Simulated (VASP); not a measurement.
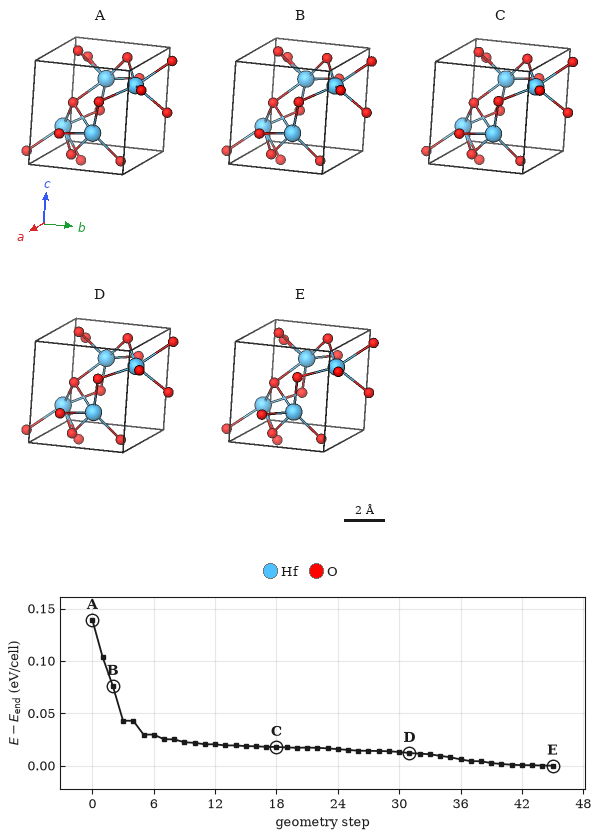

Frames of a relaxation of a crystal of Hf₂O₃ (a generated structure, set up in P1), marked on the history of the run. A ball-and-stick model of the cell of the calculation, seen slightly off an axis.

The run lets cell and atoms move.

All numbers below come from Kohn-Sham DFT of a periodic cell, PBE, VASP PAW PBE potentials, recommended (VASP).

Input
```
SYSTEM = Hf2O3
ALGO = Fast ; EDIFF = 1E-6
EDIFFG = -0.01 ; ENCUT = 600
GGA = PE ; IBRION = 2
ISIF = 3 ; ISMEAR = 0
LASPH = .True. ; LCHARG = .False.
LREAL = .False. ; LWAVE = .False.
NELM = 80 ; NSW = 60
PREC = Accurate ; SIGMA = 0.05
```

Run as
```bash
cat potpaw_PBE.64/Hf_pv/POTCAR potpaw_PBE.64/O/POTCAR > POTCAR
mpirun -np 1 vasp_std > vasp.out
```

Describe the path.

The run was cut off at its time limit before the relaxation converged, so the last structure is only a point on the way. The energy falls by 0.139 eV per cell of the calculation in 45 geometry steps. The largest force component goes from 0.67 to 0.037 eV/Å. Pressure: −3.13 GPa at the start and 0.02 GPa at the end. An O atom moves most relative to the cell: 0.27 Å along [−1 −2 2]. Largest moves by element: O 0.27 Å, Hf 0.08 Å. The volume changes by −3.4 %, with a 5.118 → 5.065 Å (−1.0 %), b 5.186 → 5.218 Å (+0.6 %), c 5.284 → 5.110 Å (−3.3 %), α 90.0° → 89.6°, β 99.4° → 98.1°, γ 90.0° → 90.2°. Near-neighbour distances that change, for instance: Hf–Hf 3.559 → 3.404 Å, Hf–Hf 3.426 → 3.321 Å, Hf–O 2.248 → 2.154 Å, Hf–Hf 3.453 → 3.366 Å. Bond angles that change, for instance: O–Hf–O 116.4° → 127.0°, O–Hf–O 100.5° → 90.7°, O–Hf–O 116.4° → 124.0°. The space group stays P1 (No. 1). From step 0 to 2: an O atom moves most (0.02 Å), volume −2.4 %, energy −62.9 meV per cell of the calculation. From step 2 to 18: an O atom moves most (0.07 Å), volume +0.3 %, energy −58.2 meV per cell of the calculation. From step 18 to 31: an O atom moves most (0.09 Å), volume −0.3 %, energy −5.8 meV per cell of the calculation. From step 31 to 45: an O atom moves most (0.14 Å), volume −1.0 %, energy −12.1 meV per cell of the calculation.

The PBE cell relaxation behind this (10 atoms in its input) was stopped at its time limit after 69 min of wall time on one MPI rank of AMD EPYC 9R45 (Zen 5). The host was shared with other jobs, which can slow a run.
